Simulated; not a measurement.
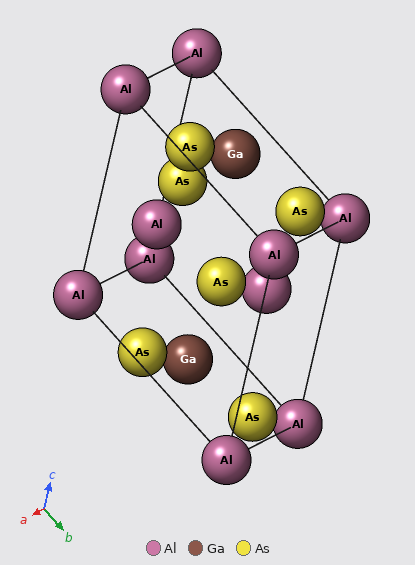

A spheres-only rendering, viewed slightly off an axis. The outline marks the simulation cell.

Input deck:
```yaml
crystal:
  lattice:
    - [-2.8664044389, 2.8664044389, 5.7332366224]
    - [2.8664044389, -2.8664044389, 5.7332366224]
    - [2.8664044389, 2.8664044389, -5.7332366224]
  atoms:
    - { symbol: Al, position: [0.0, 0.0, 0.0] }
    - { symbol: Al, position: [0.25, 0.75, 0.5] }
    - { symbol: Al, position: [0.75, 0.25, 0.5] }
    - { symbol: Ga, position: [0.5, 0.5, 0.0] }
    - { symbol: As, position: [0.1238169012, 0.1238169012, 0.498502751] }
    - { symbol: As, position: [0.3746858497, 0.8761830988, 0.0] }
    - { symbol: As, position: [0.6253141503, 0.6253141503, 0.501497249] }
    - { symbol: As, position: [0.8761830988, 0.3746858497, 0.0] }
basis:
  ecutwfc: 420
kpoints:
  mp_grid: { grid: [8, 8, 8] }
  band_path:
    path:
      - [[0.0, 0.0, 0.0], [0.0, 0.0, 0.5], [0.25, 0.25, 0.25], [0.0, 0.5, 0.0], [0.0, 0.0, 0.0], [0.5, 0.5, -0.5], [0.31249067, 0.68750933, -0.31249067]]
      - [[-0.31249067, 0.31249067, 0.31249067], [0.0, 0.0, 0.0]]
      - [[0.0, 0.0, 0.5], [-0.12498135, 0.12498135, 0.5]]
      - [[0.5, 0.5, -0.12498135], [0.5, 0.5, -0.5]]
    npoints: 14
hamiltonian:
  xc: pbe
scf:
  occupations: { method: gaussian, width: 0.02 }
  n_extra_bands: 20
output:
  forces: true
  stress: true
  eigenvalues: true
  populations: true
  dos: { projected: true, de: 0.02, nscf_kmesh: { grid: [12, 12, 12] } }
  bader: true
  write_density: true
  write_potential: true
  elf: true
  volumetric_format: npy
```
Run as:
```sh
dft run input.yaml --threads 1 --pin off --max-ram 2560MiB --backend cpu --events-out ev --progress --plain --runs-dir out
```

The numbers come from DFT PBE, scalar-relativistic, plane waves, PAW, using wavefunction cutoff 420 eV, k-point mesh 8×8×8, Gaussian smearing of 0.02 eV, no spin polarisation.

Question: How are the electrons shared out in a Bader analysis?

Answer: Al +1.94 e; Ga +0.69 e; As -1.63 e.

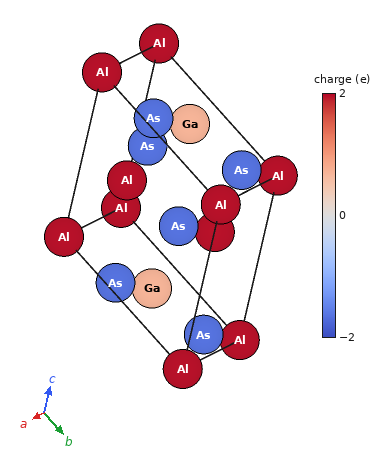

The atoms coloured by those charges.

The cell started as a structure type filled with these elements by a generator (whether the compound takes this form wasn't checked). Earlier steps of the study may have refined or changed the cell and positions. The program was used for an electronic-structure calculation on it.

The PBE single point behind this (8 atoms in its input) took 7.6 min of wall time on one thread of Arm Neoverse V1, with a peak memory of 1.3 GiB. The host was shared, and the program was a development build.
